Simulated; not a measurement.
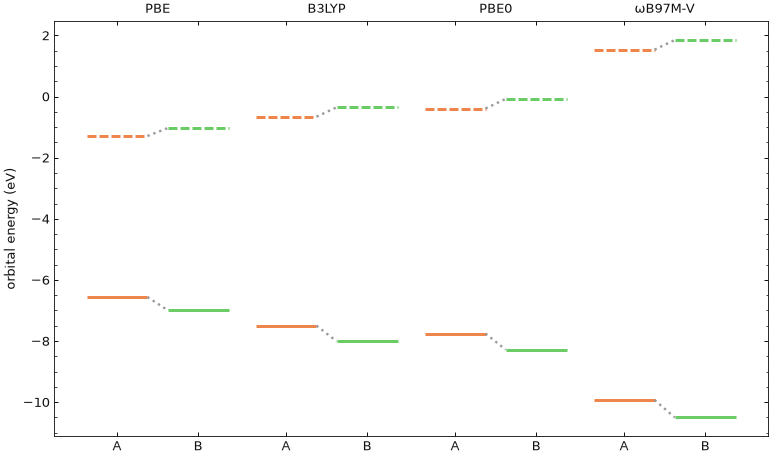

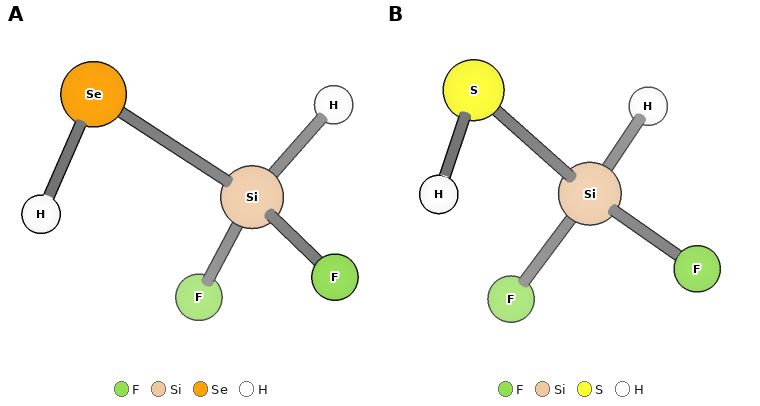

One change: A, SiH₂SeF₂ (SMILES F[SiH](F)[SeH]), becomes B, SiH₂SF₂ (SMILES F[SiH](F)S). SeH on Si is replaced by SH. HOMO (solid) and LUMO (dashed) computed in def2-TZVPP at PBE0-D4/def2-TZVP geometries, both minima by their frequencies, gas phase. Empty levels above zero depend strongly on the basis.

What does the change do to HOMO and LUMO?

Answer. PBE: the HOMO falls by 0.43 eV, the LUMO rises by 0.26 eV, and the separation goes from 5.27 to 5.96 eV. B3LYP: the HOMO falls by 0.51 eV, the LUMO rises by 0.31 eV, and the separation goes from 6.84 to 7.66 eV. PBE0: the HOMO falls by 0.53 eV, the LUMO rises by 0.32 eV, and the separation goes from 7.36 to 8.21 eV. ωB97M-V: the HOMO falls by 0.57 eV, the LUMO rises by 0.32 eV, and the separation goes from 11.46 to 12.36 eV.

Do the functionals agree on the effect?

Answer. They agree on the direction for both levels; the HOMO shift lies between −0.57 and −0.43 eV and the LUMO shift between 0.26 and 0.32 eV, while the separations themselves differ by up to 6.4 eV between functionals.
